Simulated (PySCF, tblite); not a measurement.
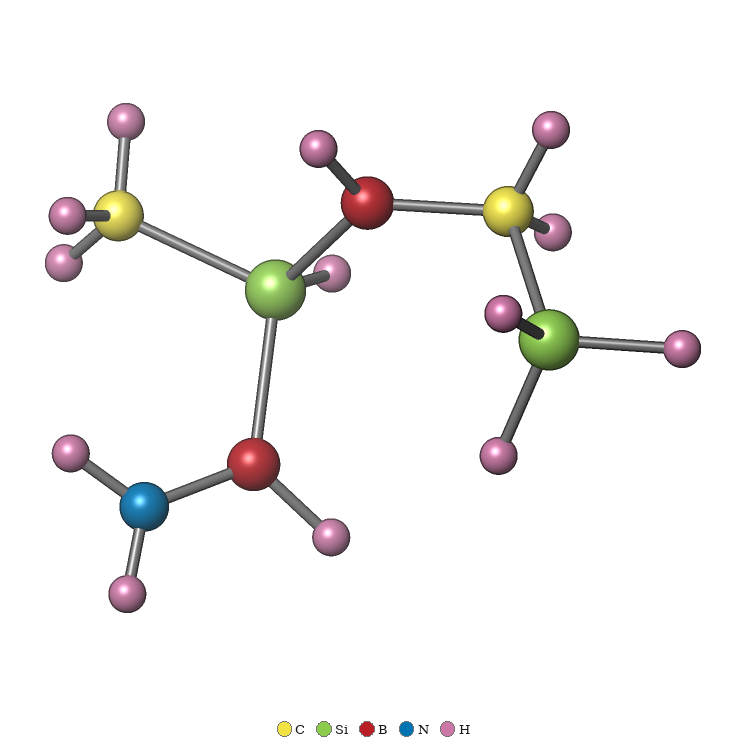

Rendered structure (ball-and-stick style).

The computed structure is the end point of a GFN2-xTB optimisation. A GFN2-xTB frequency run at this geometry shows a minimum.

> Count the atoms of each element.

C2H13B2NSi2, 20 atoms: 2 carbon, 13 hydrogen, 2 boron, 1 nitrogen and 2 silicon.

> Count the bonded pairs by element.

5 C–H, 4 Si–H, 2 C–Si, 2 B–Si, 2 B–H, 2 N–H, 1 B–N, 1 C–B.

> What is its SMILES?

C[Si@H](BN)BC[SiH3]

> Describe its rings.

It has no ring.

> Name some functional groups or characteristic bonds that it holds.

Among them: Si–H bond, B–H bond.

The parts below concern this one geometry. Atoms keep their numbers from picture to picture.

Symmetry

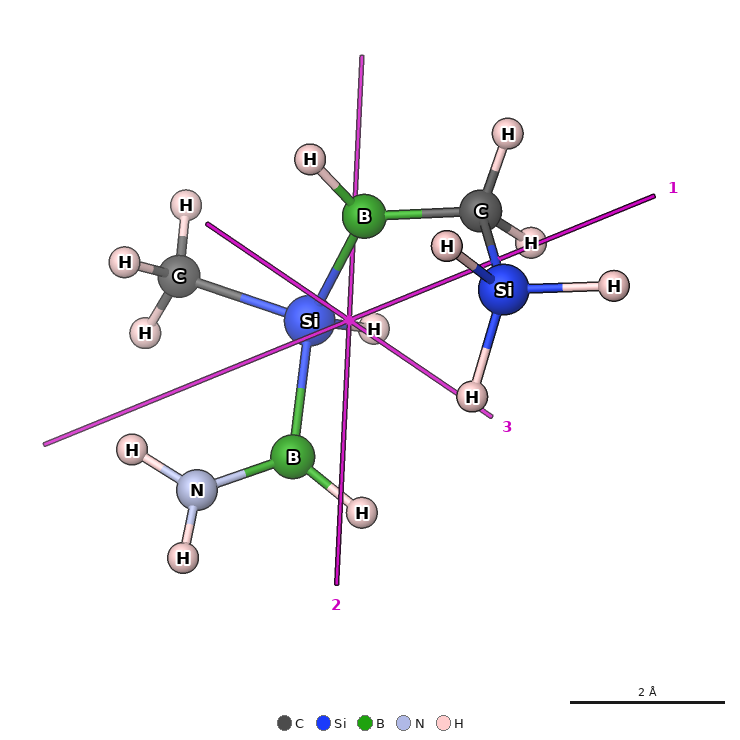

The three principal axes of inertia are drawn and numbered. Atoms fade into the background with distance from the viewer. A GFN2-xTB frequency run at this geometry shows a minimum. Masses are those of the most abundant isotopes; constants are for the rigid equilibrium geometry.

> Which line is the a axis (least moment of inertia), which b and which c?

a is line 1, b is line 2, c is line 3; the moments are 216, 576, 728 u Å².

> What kind of rotor is it, and what are its rotational constants in GHz?

An asymmetric top (C1): A = 2.34, B = 0.877, C = 0.694 GHz. Ray's parameter κ is −0.78, nearer the prolate limit.

Electronic properties

A GFN2-xTB frequency run at this geometry shows a minimum. Method: PBE0/pcSseg-1, gas phase (PySCF 2.14.0).

> Give the dipole moment at this level.

1.72 D.

> What is the LUMO energy (Kohn–Sham orbital)?

−1.71 eV.

> What is the HOMO energy (Kohn–Sham orbital)?

−7.27 eV.

NMR shielding

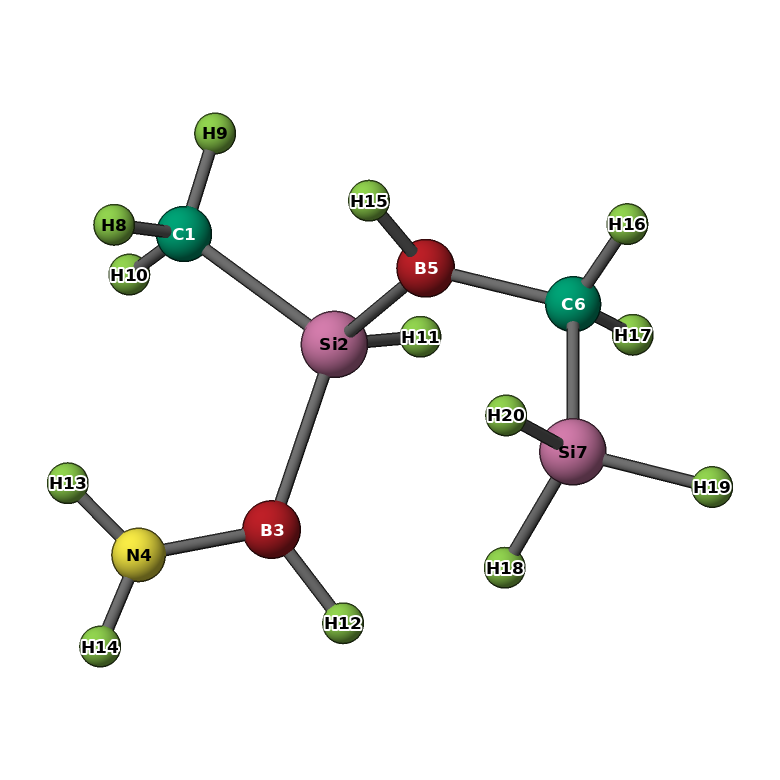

The questions are on isotropic NMR shieldings of the B atoms. A GFN2-xTB frequency run at this geometry shows a minimum. Properties computed with GIAO PBE0/pcSseg-1 NMR shielding, non-relativistic, gas phase (PySCF 2.14.0).

Give the isotropic NMR shieldings of the B atoms atom by atom.

| atom | σ (ppm) |
| --- | --- |
| B3 | 54.5 |
| B5 | −6.9 |

Charges

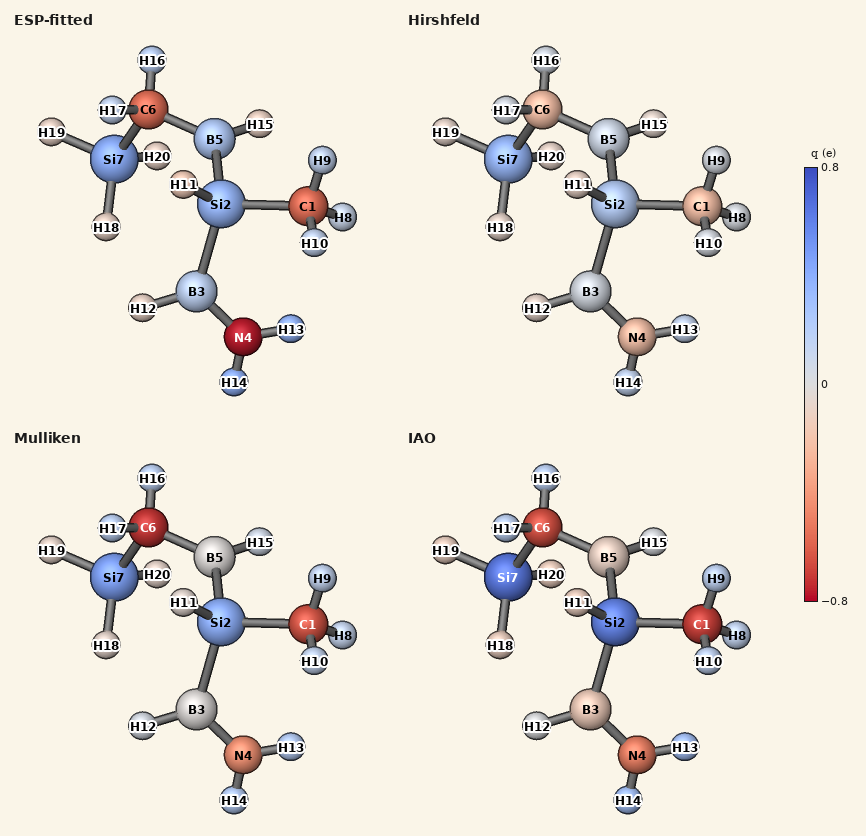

Atomic charges of one calculation by 4 schemes, on one colour scale. A GFN2-xTB frequency run at this geometry shows a minimum. Computed with PBE0/pcSseg-1 (PySCF 2.14.0).

> On which atom do the schemes disagree most?

On N4 (from −0.77 to −0.22 e).

List the charges (e), one line for each set of equivalent atoms.

```
atom  ESP-fitted  Hirshfeld  Mulliken    IAO
  C1       −0.55      −0.22     −0.63  −0.69
 Si2        0.34       0.21      0.38   0.58
  B3        0.16       0.04     −0.02  −0.14
  N4       −0.77      −0.22     −0.43  −0.49
  B5        0.22       0.07     −0.02  −0.10
  C6       −0.55      −0.22     −0.72  −0.65
 Si7        0.39       0.33      0.46   0.62
  H8        0.10       0.03      0.12   0.14
  H9        0.13       0.04      0.14   0.15
 H10        0.13       0.03      0.13   0.14
 H11       −0.15      −0.09     −0.04  −0.11
 H12       −0.09      −0.07      0.04   0.01
 H13        0.35       0.13      0.20   0.27
 H14        0.36       0.14      0.20   0.27
 H15       −0.10      −0.06      0.07   0.02
 H16        0.17       0.05      0.17   0.17
 H17        0.13       0.04      0.16   0.16
 H18       −0.09      −0.07     −0.07  −0.12
 H19       −0.09      −0.07     −0.07  −0.11
 H20       −0.09      −0.08     −0.07  −0.12
```

Mulliken values depend strongly on the basis set and can even reverse the polarity of a bond. The geometry is semi-empirical. Around B, Si such bond lengths and angles can be off by a tenth of an ångström or more and by several degrees, and values that hang on the shape move with them.

Wall times with 20 atoms in the input: PBE0/pcSseg-1 NMR shielding in PySCF, 76 s, on one thread of Arm Neoverse N1. The hosts were shared with other jobs, which can slow a run.
